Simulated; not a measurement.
**C$_{2}$F$_{3}$N (charge +1): single-point calculation**

The run: single-point calculation of C$_{2}$F$_{3}$N, charge +1, multiplicity 2. Method and program: UKS PBE-D4/def2-SVP.

The geometry comes from this level: PBE0-D4/def2-TZVPP.

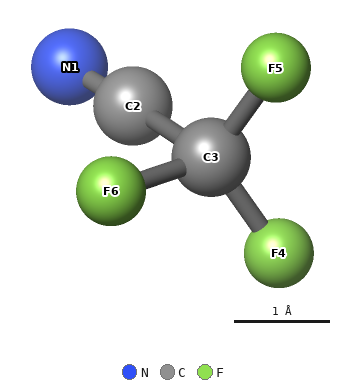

*The structure (ball-and-stick view, seen at an oblique angle; atoms are numbered from 1 in the order of the input).*

The input
```yaml
crystal:
  periodic: [false, false, false]
  atoms:
    - { symbol: "N", position_ang: [2.36423274, 0.11906847, -0.01498063] }
    - { symbol: C, position_ang: [1.16620695, 0.01791042, 0.00964133] }
    - { symbol: C, position_ang: [-0.38077223, -0.0736423, 0.02522941] }
    - { symbol: F, position_ang: [-0.79147693, -1.00669964, -0.75891304] }
    - { symbol: F, position_ang: [-0.82016694, -0.18338858, 1.22898897] }
    - { symbol: F, position_ang: [-0.5903836, 1.14256164, -0.48150605] }
magnetization:
  spin_polarized: true
  initial_magnetization: 1
total_charge: 1
basis:
  gaussian: { orbitals: def2-SVP }
hamiltonian:
  xc: pbe
  dispersion: d4
```

Run as:
```bash
dft run input.yaml --threads 4 --pin off --max-ram 10240MiB --backend cpu --events-out ev --progress --plain --runs-dir out
```

What the program printed
```
Engine: dft, x86_64-unknown-linux-gnu
Functional definition: PBE
  parameter kappa = 0.804
  parameter beta = 0.06672455060314922
  exchange = pbe_x(kappa = kappa, mu = beta*pi^2/3)
  correlation = pbe_c(beta = beta)
932 factors; their error is unknown
mean field evaluation 1: about -11673.8709 eV, gradient 4.4e1 eV
mean field evaluation 2: about -11644.3738 eV, gradient 1.0e2 eV
mean field evaluation 4: about -11676.3985 eV, gradient 2.7e1 eV
mean field evaluation 8: about -11679.7237 eV, gradient 1.1e0 eV
mean field evaluation 16: about -11679.6702 eV, gradient 2.3e-2 eV
mean field evaluation 32: about -11679.6702 eV, gradient 7.5e-6 eV
mean field evaluation 64: about -11679.5039 eV, gradient 6.3e-1 eV
mean field -11679.67020232 eV, -429.2199631705 hartree, gradient 7.6e-6 eV, S^2 0.756022; 10 other end points of the search recorded, 0 dependent functions left out
reference -11679.67021655 eV, -429.2199636934 hartree; 23, 22 occupied and 61, 62 virtual orbitals, 932 factors
Total energy: -11679.75798684 eV, -429.2231891919 hartree
```

Key numbers

```tsv
quantity	value
outcome	converged
total energy	−11679.7580 eV
mean-field energy	−11679.6702 eV
⟨S²⟩	0.756
SCF solution under orbital rotations	stable
hardware	4 threads of Intel Xeon @ 2.50GHz (Skylake/Cascade Lake), 12 GiB of memory available, shared host
wall time	5.5 s (CPU time 19 s)
peak memory	0.19 GiB
```
